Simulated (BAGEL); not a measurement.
# CH4S2Si (SMILES CS[Si]S) at HF/3-21G (density fitting with qzvpp-jkfit)

Aim: the energy change on altering one bond length of CH4S2Si at HF/3-21G (density fitting with qzvpp-jkfit), from 2 runs. 

The results are computed with BAGEL 1.2.2.

2 further runs of the same task are left out: 2 set aside as unsound or not needed.

## Step 1: The system as given

CH4S2Si: 8 atoms, total charge 0, spin state singlet. As SMILES, `CS[Si]S`. The coordinates come from a PBE0-D4/def2-TZVP relaxation. This is a higher conformer, about 8 kJ/mol above the lowest found by a separate search.

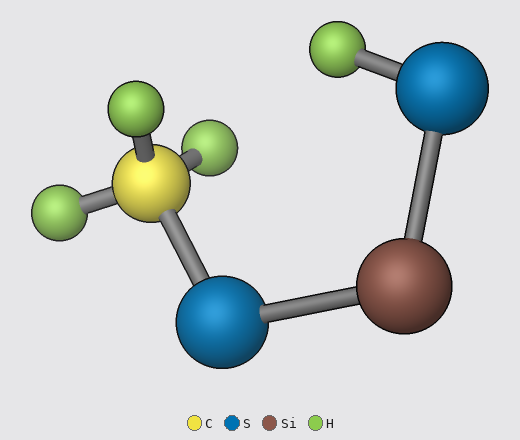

The structure, seen from a chosen angle (carbon yellow, sulfur blue, silicon brown, hydrogen green).

## Step 2: The energy at HF/3-21G (density fitting with qzvpp-jkfit)

The input, hf.json:

```json
{ "bagel" : [

{
  "title" : "molecule",
  "basis" : "3-21g",
  "df_basis" : "qzvpp-jkfit",
  "angstrom" : true,
  "geometry" : [
    { "atom" : "C", "xyz" : [   -0.071800,    1.051200,   -0.291200 ] },
    { "atom" : "S", "xyz" : [    0.162900,    0.625600,    1.450300 ] },
    { "atom" : "Si", "xyz" : [    0.299000,   -1.470800,    1.791100 ] },
    { "atom" : "S", "xyz" : [    0.104000,   -2.397700,   -0.136100 ] },
    { "atom" : "H", "xyz" : [   -0.129800,    2.138200,   -0.344500 ] },
    { "atom" : "H", "xyz" : [   -1.002100,    0.630000,   -0.672400 ] },
    { "atom" : "H", "xyz" : [    0.773400,    0.714000,   -0.891300 ] },
    { "atom" : "H", "xyz" : [   -0.043300,   -1.347400,   -0.961600 ] }
  ]
},
{ "title" : "hf" },
{ "title" : "print", "file" : "orbitals.molden", "orbitals" : true }

]}
```

Run with:

```console
BAGEL_NUM_THREADS=1 BAGEL hf.json > hf.out
```

The program printed:

```text
* using 1 threads per process

  ===============================================================
  ===============================================================

  *** Geometry ***

  { "atom" : "C", "xyz" : [     -0.135682,      1.986480,     -0.550288 ] },
  { "atom" : "S", "xyz" : [      0.307836,      1.182213,      2.740670 ] },
  { "atom" : "Si", "xyz" : [      0.565028,     -2.779409,      3.384688 ] },
  { "atom" : "S", "xyz" : [      0.196532,     -4.530996,     -0.257192 ] },
  { "atom" : "H", "xyz" : [     -0.245286,      4.040612,     -0.651011 ] },
  { "atom" : "H", "xyz" : [     -1.893695,      1.190527,     -1.270652 ] },
  { "atom" : "H", "xyz" : [      1.461514,      1.349264,     -1.684313 ] },
  { "atom" : "H", "xyz" : [     -0.081825,     -2.546217,     -1.817161 ] },

  Number of auxiliary basis functions:      531

  Since a DF basis is specified, we compute 2- and 3-index integrals:
    o Being stored without compression. Storage requirement is 0.013 GB

  Number of basis functions:       56
  Number of electrons      :       56

    * METHOD: MOLECULE                             0.33

  *** RHF ***

  === Nuclear Repulsion ===
   253.6936813559

      * DIIS with orbital gradients will be used.

  === RHF iteration (3-21g) ===
      0      -1118.45653996          0.01037873           0.08
      1      -1118.50548388          0.00310998           0.07
      2      -1118.51073007          0.00097756           0.07
      3      -1118.51139729          0.00018306           0.08
      4      -1118.51144435          0.00007602           0.07
      5      -1118.51145325          0.00002480           0.08
      6      -1118.51145412          0.00000607           0.07
      7      -1118.51145418          0.00000147           0.08
      8      -1118.51145418          0.00000040           0.08
      9      -1118.51145418          0.00000018           0.07
     10      -1118.51145418          0.00000004           0.07
     11      -1118.51145418          0.00000002           0.08
     12      -1118.51145418          0.00000001           0.07
    * SCF iteration converged.

    * Permanent dipole moment:
           (    0.120203,    -0.662445,     0.733193) a.u.

    * METHOD: HF                                   1.15

    * METHOD: PRINT                                0.01

  ===============================================================
```

Run time: 1.7 s. Hardware: 1 thread of Intel Xeon 6975P-C (Granite Rapids), shared host; peak memory 0.11 GiB.

## Step 3: The distorted shape at the same level

The input, input.json:

```json
{ "bagel" : [

{
  "title" : "molecule",
  "basis" : "3-21g",
  "df_basis" : "qzvpp-jkfit",
  "angstrom" : true,
  "geometry" : [
    { "atom" : "C", "xyz" : [       0.393388,       1.261817,      -0.100585 ] },
    { "atom" : "S", "xyz" : [       0.628088,       0.836217,       1.640915 ] },
    { "atom" : "Si", "xyz" : [       0.764188,      -1.260183,       1.981715 ] },
    { "atom" : "S", "xyz" : [       0.569188,      -2.187083,       0.054515 ] },
    { "atom" : "H", "xyz" : [       0.335388,       2.348817,      -0.153885 ] },
    { "atom" : "H", "xyz" : [      -1.002100,       0.630000,      -0.672400 ] },
    { "atom" : "H", "xyz" : [       1.238588,       0.924617,      -0.700685 ] },
    { "atom" : "H", "xyz" : [       0.421888,      -1.136783,      -0.770985 ] }
  ]
},

{
  "title" : "hf",
  "charge" : 0
},

{
  "title" : "print",
  "file" : "orbitals.molden",
  "orbitals" : true
}

]}
```

Run with:

```console
BAGEL_NUM_THREADS=1 BAGEL input.json > input.out
```

The program printed:

```text
* using 1 threads per process

  ===============================================================
  ===============================================================

  *** Geometry ***

  { "atom" : "C", "xyz" : [      0.743396,      2.384489,     -0.190078 ] },
  { "atom" : "S", "xyz" : [      1.186914,      1.580221,      3.100880 ] },
  { "atom" : "Si", "xyz" : [      1.444106,     -2.381401,      3.744899 ] },
  { "atom" : "S", "xyz" : [      1.075609,     -4.132988,      0.103018 ] },
  { "atom" : "H", "xyz" : [      0.633791,      4.438621,     -0.290801 ] },
  { "atom" : "H", "xyz" : [     -1.893695,      1.190527,     -1.270652 ] },
  { "atom" : "H", "xyz" : [      2.340592,      1.747273,     -1.324103 ] },
  { "atom" : "H", "xyz" : [      0.797253,     -2.148209,     -1.456950 ] },

  Number of auxiliary basis functions:      531

  Since a DF basis is specified, we compute 2- and 3-index integrals:
    o Being stored without compression. Storage requirement is 0.013 GB

  Number of basis functions:       56
  Number of electrons      :       56

    * METHOD: MOLECULE                             0.33

  *** RHF ***

  === Nuclear Repulsion ===
   251.9259096777

      * DIIS with orbital gradients will be used.

  === RHF iteration (3-21g) ===
      0      -1118.37219255          0.00969914           0.08
      1      -1118.42003098          0.00307385           0.07
      2      -1118.42531652          0.00107122           0.07
      3      -1118.42609957          0.00024067           0.07
      4      -1118.42615287          0.00010477           0.07
      5      -1118.42616518          0.00002933           0.07
      6      -1118.42616657          0.00000806           0.07
      7      -1118.42616667          0.00000162           0.08
      8      -1118.42616667          0.00000043           0.08
      9      -1118.42616667          0.00000018           0.08
     10      -1118.42616667          0.00000005           0.07
     11      -1118.42616667          0.00000002           0.08
     12      -1118.42616667          0.00000001           0.07
    * SCF iteration converged.

    * Permanent dipole moment:
           (   -0.024464,    -0.676289,     0.622590) a.u.

    * METHOD: HF                                   1.16

    * METHOD: PRINT                                0.01

  ===============================================================
```

Wall time 1.7 s (1 thread of Intel Xeon 6975P-C (Granite Rapids), shared host); peak memory 0.11 GiB.

## Step 4: Outcome

Level: HF/3-21G (density fitting with qzvpp-jkfit).

| quantity | value |
| --- | --- |
| first shape: total energy | -1118.51145 Eh |
| first shape: dipole moment | 2.53 D |
| first shape: HOMO energy | -9.69 eV |
| first shape: LUMO energy | 0.58 eV |
| first shape: HOMO–LUMO gap | 10.27 eV |
| distorted shape: total energy | -1118.42617 Eh |
| distorted shape: dipole moment | 2.34 D |
| distorted shape: HOMO energy | -9.73 eV |
| distorted shape: LUMO energy | 0.50 eV |
| distorted shape: HOMO–LUMO gap | 10.24 eV |
| energy change with the C1–H6 bond stretched from 1.090 to 1.635 Å | 2.321 eV |

In words: One bond (distorted shape) is far stretched, which a spin-restricted single reference describes badly; a broken-symmetry solution may lie lower. With the C1–H6 bond stretched from 1.090 to 1.635 Å the energy rises by 2.32 eV (224 kJ/mol). The first shape isn't relaxed at this level, so the change isn't measured from a minimum. A restricted reference can't describe the breaking bond well at this length.
